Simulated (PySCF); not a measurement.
C3H3GeN (SMILES C#[C][GeH2][C]#N)

Input

```
{"job": {"kind": "uv", "xc": "CAM-B3LYP", "basis": "def2-SVPD", "ip": true, "dynamic": true}, "charge": 0, "multiplicity": 1}
C      2.253019     0.431371    -0.411627
C      1.152695     0.009334    -0.116825
Ge    -0.552591    -0.653481     0.353011
C     -1.843397     0.678165    -0.165824
N     -2.633233     1.468932    -0.472260
H      3.224992     0.811296    -0.675046
H     -0.671313    -0.837240     1.866305
H     -0.878247    -1.928543    -0.425531
```

Launched as:

```sh
OMP_NUM_THREADS=1 python probes_run.py task.json out
```

Geometry: PBE0-D3(BJ)/def2-SVP.

Method: CAM-B3LYP/def2-SVPD, SCF density, gas phase in PySCF.

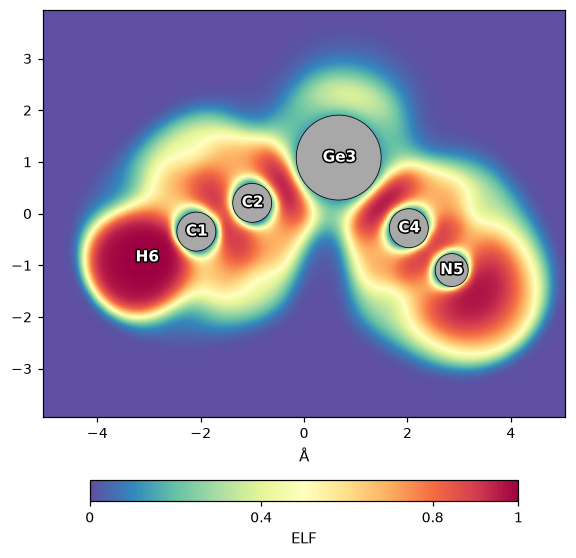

Figure 1. Electron localisation function on the plane of atoms C2, Ge3 and C4. Grey discs cover the atomic cores.

**Interpret the plot.**

The plane passes through C, Ge, N and H nuclei.
C–N (1.16 Å): the ELF peaks at about 0.85 between the atoms; a short, multiple covalent bond.
C–C (1.21 Å): the ELF peaks at about 0.85 between the atoms; a short, multiple covalent bond.
C–Ge (1.89 Å): the ELF peaks at about 0.95 in the valence shell of C, 0.7 Å from its nucleus, and is about 0.65 at the midpoint.
C–H (1.08 Å): the ELF climbs to about 1 towards the hydrogen, as it does in any bond to H (an ordinary covalent bond to hydrogen).
The ELF also peaks beside N5, away from the bonds: lone-pair regions.

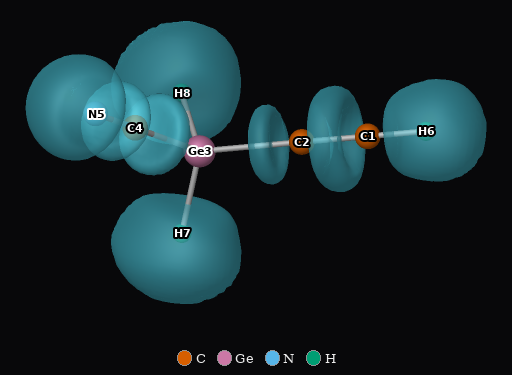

Figure 2. Isosurface of the electron localisation function at 0.8 (cyan), seen from one side. Only the valence region is drawn (cores and ρ < 0.01 e/Å³ removed).

**What do the ELF domains correspond to?**

The ELF exceeds this value in one region between bonded C–C atoms (shared pairs), one region between bonded C–N atoms (shared pairs), three regions around hydrogen nuclei, two lobes of the valence shell of C pointing towards Ge (polar bonds) and one lobe on N, pointing away from the bonds (lone pairs).

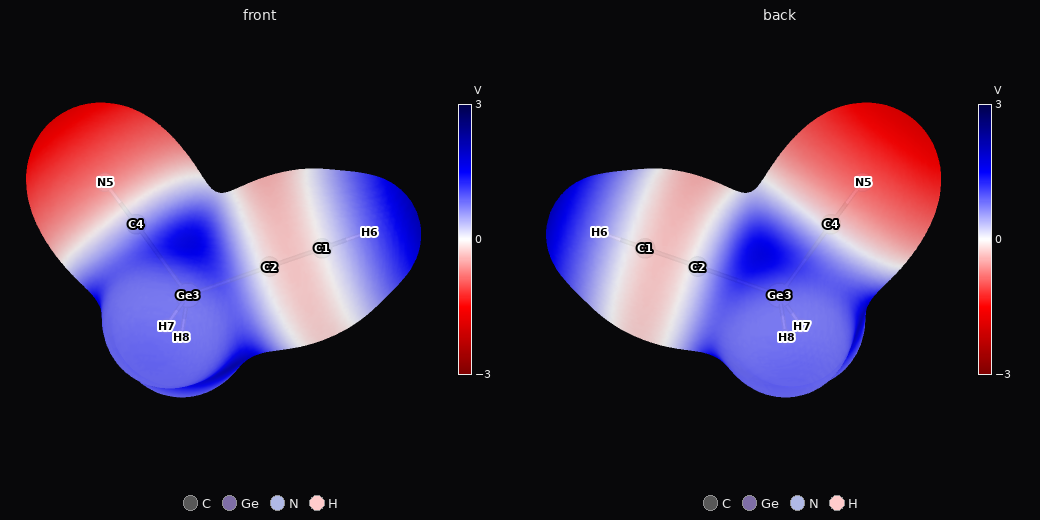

Figure 3. The molecular electrostatic potential painted on the density surface at 0.002 e/bohr³, seen from the front and from behind; red is negative and blue positive.

**Which sites attract a positive test charge, and which a negative one?**

A positive charge is drawn to the negative regions and a negative charge to the positive ones. The most negative region (about −1.8 V) lies over N5, the most positive (about +2.0 V) over Ge3 and H6. N5 is a likely acceptor of a hydrogen bond.

Time and hardware: the TDDFT CAM-B3LYP/def2-SVPD run behind this (8 atoms in its input) took 82 s of wall time on one thread of Arm Neoverse V1, with a peak memory of 0.76 GiB. The host was shared with other jobs.
